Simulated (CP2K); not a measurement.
# [SiNH2F2]− (SMILES N[Si-](F)F) at GFN2-xTB

What is the energy change on altering one bond length of [SiNH2F2]− at GFN2-xTB? 

The results are computed with CP2K 2026.2.

1 further run of the same task is left out (set aside as unsound or not needed).

## Step 1: The molecule

The species is [SiNH2F2]− (6 atoms), meant as a singlet with charge -1. As SMILES, `N[Si-](F)F`. The coordinates come from a GFN2-xTB relaxation. This is one conformer, not always the lowest.

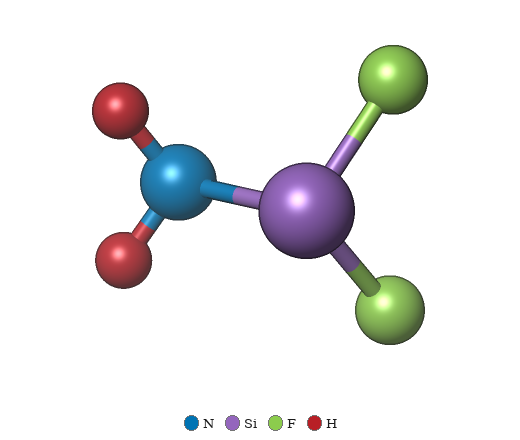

The structure, seen from a chosen angle (nitrogen blue, silicon purple, fluorine green, hydrogen red).

## Step 2: Energy and gradient at GFN2-xTB

run.inp

```
&GLOBAL
 PROJECT_NAME run
 RUN_TYPE ENERGY_FORCE
 PRINT_LEVEL MEDIUM
&END GLOBAL

&FORCE_EVAL
 METHOD QUICKSTEP
 &DFT
  CHARGE -1
  MULTIPLICITY 1
  &QS
   METHOD XTB
   EPS_DEFAULT 1.0E-10
   &XTB
    GFN_TYPE TBLITE
    &TBLITE
     METHOD GFN2
    &END TBLITE
    CHECK_ATOMIC_CHARGES F
   &END XTB
  &END QS
  &POISSON
   PERIODIC NONE
   POISSON_SOLVER ANALYTIC
  &END POISSON
  &SCF
   SCF_GUESS ATOMIC
   EPS_SCF 1.0E-07
   MAX_SCF 150
   ADDED_MOS 8
   &DIAGONALIZATION
    ALGORITHM STANDARD
   &END DIAGONALIZATION
   &MIXING
    METHOD DIRECT_P_MIXING
    ALPHA 0.4
   &END MIXING
   &SMEAR ON
    METHOD FERMI_DIRAC
    ELECTRONIC_TEMPERATURE [K] 300
   &END SMEAR
  &END SCF
  &PRINT
   &MOMENTS
    PERIODIC F
    REFERENCE COM
    MAX_MOMENT 1
   &END MOMENTS
   &MO ON
    ENERGIES T
    OCCUPATION_NUMBERS T
    NDIGITS 6
    &EACH
     QS_SCF 0
    &END EACH
    ADD_LAST NUMERIC
   &END MO
   &HIRSHFELD OFF
   &END HIRSHFELD
  &END PRINT
 &END DFT
 &SUBSYS
  &CELL
   ABC [angstrom] 11.4 13 12.1
   PERIODIC NONE
  &END CELL
  &COORD
   UNIT bohr
   N     -0.5036309     1.5483471     0.1478900
   Si     1.2181930    -1.2954828    -0.6442832
   F      1.1264091    -2.5636780     2.3154436
   F     -1.3357340    -2.9549647    -1.6963127
   H      0.5051805     2.7166514     1.2812343
   H     -1.0104177     2.5491461    -1.4039720
  &END COORD
  &TOPOLOGY
   &CENTER_COORDINATES
   &END CENTER_COORDINATES
  &END TOPOLOGY
 &END SUBSYS
 &PRINT
  &FORCES ON
  &END FORCES
 &END PRINT
&END FORCE_EVAL
```

On the command line:

```
$ OMP_NUM_THREADS=1 cp2k.psmp -i run.inp -o run.out
```

The log of the run:

```text
CP2K| version string:                                       CP2K version 2026.2
 CP2K| Input file name                                                   run.inp

 GLOBAL| Basis set file name                                           BASIS_SET
 GLOBAL| Potential file name                                           POTENTIAL
 GLOBAL| Coordinate file name                                      __STD_INPUT__
 GLOBAL| Method name                                                        CP2K
 GLOBAL| Project name                                                        run
 GLOBAL| Run type                                                   ENERGY_FORCE
 GLOBAL| FFT library                                                       FFTW3
 GLOBAL| Diagonalization library                                       ScaLAPACK
 GLOBAL| Global print level                                               MEDIUM
 GLOBAL| Total number of message passing processes                             1
 GLOBAL| Number of threads for this process                                    1
 GLOBAL| CPU model name                                                  UNKNOWN

 CELL| Volume [angstrom^3]:                                          1793.220000
 CELL| Vector a [angstrom]:      11.400     0.000     0.000   |a| =    11.400000
 CELL| Vector b [angstrom]:       0.000    13.000     0.000   |b| =    13.000000
 CELL| Vector c [angstrom]:       0.000     0.000    12.100   |c| =    12.100000
 CELL| Angle (b,c), alpha [degree]:                                    90.000000
 CELL| Angle (a,c), beta  [degree]:                                    90.000000
 CELL| Angle (a,b), gamma [degree]:                                    90.000000
 CELL| Numerically orthorhombic:                                             YES
 CELL| Periodicity                                                          NONE

 GENERATE|  Preliminary Number of Bonds generated:                             0
 GENERATE|  Achieved consistency in connectivity generation.

                  #####   #####        #     #   #     #       #
                 #     # #     #      #    ##### #     #   # #####  ####
                 #     # #           #       #   ###   #       #   #    #
                 #     #  #####     #        #   #  #  #   #   #   ######
                 #   # #       #   #         #   #   # #   #   #   #
                 #    #  #     #  #          #   #  #  # # #   #    #   #
                  #### #  #####  #           #   ###   ##  #   #     ###

                                   GFN2-xTB
                                 Version 0.0

 xTB| Parameter file                                             xTB1_parameters
 xTB| Basis expansion STO-NG                                                   6
 xTB| Basis expansion STO-NG for Hydrogen                                      4
 xTB| Repulsive pair potential accuracy                               0.1000E-09
 xTB| Repulsive enhancement factor                                      0.000000
 xTB| Halogen interaction potential                                            T
 xTB| Halogen interaction potential cutoff radius                         20.000
 xTB| Nonbonded interactions                                                   F
 xTB| vdW potential type:                                              DFTD3(BJ)
 xTB| D3 Dispersion: Parameter                                         dftd3.dat
 xTB| Huckel constants ks kp kd                        1.850     2.250     2.000
 xTB| Huckel constants ksp k2sh                                  2.080     2.850
 xTB| Mataga-Nishimoto exponent                                            2.000
 xTB| Repulsion potential exponent                                         1.500
 xTB| Coordination number scaling kcn(s) kcn(p) kc     0.006    -0.003    -0.005
 xTB| Electronegativity scaling                                           -0.007
 xTB| Halogen potential scaling kxr kx2                          1.300     0.440
 xTB| SCC mixer:                                                       AUTO
 xTB| tblite accuracy:                                                 1.000E+00
 xTB| tblite SCC mixer damping:                                            0.400
 xTB| tblite SCC mixer iterations:                                           250
 xTB| tblite SCC mixer memory:                                               250
 xTB| tblite SCC mixer solver:                                         GVD
 xTB| tblite SCC mixer omega0:                                         1.000E-02
 xTB| tblite SCC mixer min weight:                                     1.000E+00
 xTB| tblite SCC mixer max weight:                                     1.000E+05
 xTB| tblite SCC mixer weight factor:                                  1.000E-02

 ATOMIC KIND INFORMATION

  1. Atomic kind: N                                     Number of atoms:       1

     Orbital Basis Set                                                 N _STO-4G

       Number of orbital shell sets:                                           2
       Number of orbital shells:                                               2
       Number of primitive Cartesian functions:                                8
       Number of Cartesian basis functions:                                    4
       Number of spherical basis functions:                                    4
       Norm type:                                                              3

     AE Potential information for                                       Nitrogen
       Gaussian exponent of the core charge distribution:               3.555556
       Electronic configuration (s p d ...):                       2   3   0   0

[... 112 lines left out ...]
 Number of orbital functions:                                                 23
 Number of independent orbital functions:                                     23

 SCF WAVEFUNCTION OPTIMIZATION

  Step     Update method      Time    Convergence         Total energy    Change
  ------------------------------------------------------------------------------
     1 TBLite/Diag 0.40E+00    0.0     0.82524333       -14.6390978540 -1.46E+01
     2 TBLite/Diag 0.40E+00    0.0     0.84440345       -15.2905799937 -6.51E-01
     3 TBLite/Diag 0.40E+00    0.0     0.10291040       -15.3859936810 -9.54E-02
     4 TBLite/Diag 0.40E+00    0.0     0.07006630       -15.4034614645 -1.75E-02
     5 TBLite/Diag 0.40E+00    0.0     0.01220183       -15.4035410722 -7.96E-05
     6 TBLite/Diag 0.40E+00    0.0     0.00253778       -15.4035147694  2.63E-05
     7 TBLite/Diag 0.40E+00    0.0     0.00461177       -15.4035795470 -6.48E-05
     8 TBLite/Diag 0.40E+00    0.0     0.00133929       -15.4035791200  4.27E-07
     9 TBLite/Diag 0.40E+00    0.0     0.00101523       -15.4035807698 -1.65E-06
    10 TBLite/Diag 0.40E+00    0.0     0.00008701       -15.4035807919 -2.21E-08
    11 TBLite/Diag 0.40E+00    0.0     0.00002796       -15.4035807958 -3.87E-09
    12 TBLite/Diag 0.40E+00    0.0     0.00000826       -15.4035807960 -2.35E-10
    13 TBLite/Diag 0.40E+00    0.0     0.00000183       -15.4035807960 -1.32E-11
    14 TBLite/Diag 0.40E+00    0.0     0.00000028       -15.4035807960  7.82E-14
    15 TBLite/Diag 0.40E+00    0.0     0.00000024       -15.4035807960 -1.28E-13
    16 TBLite/Diag 0.40E+00    0.0     0.00000002       -15.4035807960  7.11E-15

  *** SCF run converged in    16 steps ***

  Core Hamiltonian energy:                                    -15.62970056719966
  Repulsive potential energy:                                   0.05454269661193
  Electrostatic energy:                                         0.17462443203683
  Self-consistent dispersion energy:                           -0.00304761734520
  Non-self consistent dispersion energy:                        0.00000025985892
  Correction for halogen bonding:                               0.00000000000000
  Electronic entropic energy:                                  -0.00000000000000
  Fermi energy:                                                 0.05143667250731

  Total energy:                                               -15.40358079603717
  Total energy (extrapolated to T->0):                        -15.40358079603717

 MULLIKEN POPULATION ANALYSIS

  # Atom   Element   Kind        Atomic population                    Net charge
       1     N          1                 5.483777                     -0.483777
       2     Si         2                 3.678804                      0.321196
       3     F          3                 7.452368                     -0.452368
       4     F          3                 7.451995                     -0.451995
       5     H          4                 0.965355                      0.034645
       6     H          4                 0.967701                      0.032299
 # Total charge                          26.000000                     -1.000000

 TB_DIPOLE| Dipole type                                             non-periodic
 TB_DIPOLE| Ref. Point [Bohr]      11.10635946      11.01104836      11.06987305
 TB_DIPOLE| Moment [a.u.]           0.99013387       0.11532332      -0.61355809
 TB_DIPOLE| Moment [Debye]          2.51666903       0.29312260      -1.55950897
 TB_DIPOLE| Derivative [a.u.]       0.00000000       0.00000000       0.00000000

 MO| EIGENVALUES AND OCCUPATION NUMBERS
 MO|
 MO|  Index      Eigenvalue [a.u.]        Eigenvalue [eV]             Occupation
 MO|      1              -0.563298             -15.328119               2.000000
 MO|      2              -0.516661             -14.059055               2.000000
 MO|      3              -0.389676             -10.603610               2.000000
[... 19 lines of this table left out ...]
 MO|     23               0.980168              26.671738               0.000000
 MO| Sum:                                                              26.000000
 MO| E(Fermi):            0.051437 a.u.          1.399663 eV
 MO| Band gap:            0.165777 a.u.          4.511027 eV

 ENERGY| Total FORCE_EVAL ( QS ) energy [hartree]            -15.403580796037170

 FORCES| Atomic forces [hartree/bohr]
 FORCES|   Atom     x               y               z               |f|
 FORCES|      1  3.89636453E-05 -1.69453934E-04  1.56265625E-06   1.73882843E-04
 FORCES|      2 -1.68874635E-04  2.31341871E-04 -6.37457817E-05   2.93430108E-04
 FORCES|      3 -1.41514287E-05 -1.21860981E-04  5.86660564E-05   1.35985543E-04
 FORCES|      4  9.72108738E-05  1.20635658E-05  9.22494124E-05   1.34556448E-04
 FORCES|      5  3.96075860E-05 -7.37712746E-06  2.24254594E-06   4.03511077E-05
 FORCES|      6  7.24395819E-06  5.52866053E-05 -9.09748892E-05   1.06702925E-04
 FORCES| Sum    -9.00565430E-18 -8.74138002E-19 -1.04354459E-17
 FORCES| Total atomic force                                       1.38117507E-17

 MEMORY| Estimated peak process memory [MiB]                                 139

 -------------------------------------------------------------------------------
 ----                             MULTIGRID INFO                            ----
 -------------------------------------------------------------------------------
 total grid count     :           930              cutoff [a.u.]            1.00

 -------------------------------------------------------------------------------
 -                                                                             -
 -                                T I M I N G                                  -
 -                                                                             -
 -------------------------------------------------------------------------------
 SUBROUTINE                       CALLS  ASD         SELF TIME        TOTAL TIME
                                MAXIMUM       AVERAGE  MAXIMUM  AVERAGE  MAXIMUM
 CP2K                                 1  1.0    0.002    0.002    0.029    0.029
 qs_forces                            1  2.0    0.000    0.000    0.023    0.023
 qs_energies                          1  3.0    0.000    0.000    0.022    0.022
 scf_env_do_scf                       1  4.0    0.000    0.000    0.019    0.019
 scf_env_do_scf_inner_loop           16  5.0    0.002    0.002    0.018    0.018
 qs_scf_new_mos                      16  6.0    0.000    0.000    0.013    0.013
 cp_dbcsr_plus_fm_fm_t               18  7.9    0.000    0.000    0.008    0.008
 calculate_dm_sparse                 17  7.0    0.000    0.000    0.008    0.008
 dbcsr_multiply_generic              18  8.9    0.000    0.000    0.006    0.006
 make_m2s                            36  9.9    0.000    0.000    0.003    0.003
 copy_dbcsr_to_fm                    33  7.4    0.000    0.000    0.003    0.003
 qs_init_subsys                       1  2.0    0.001    0.001    0.003    0.003
 rebuild_ks_matrix                   17  6.8    0.000    0.000    0.003    0.003
 build_tblite_ks_matrix              17  7.8    0.002    0.002    0.003    0.003
 qs_ks_update_qs_env                 16  6.0    0.000    0.000    0.002    0.002
 -------------------------------------------------------------------------------

 -------------------------------------------------------------------------------
```

Run time: 0.22 s. Hardware: 1 thread of Arm Neoverse V2, shared host.

(Part 1 of 2 ends here.)
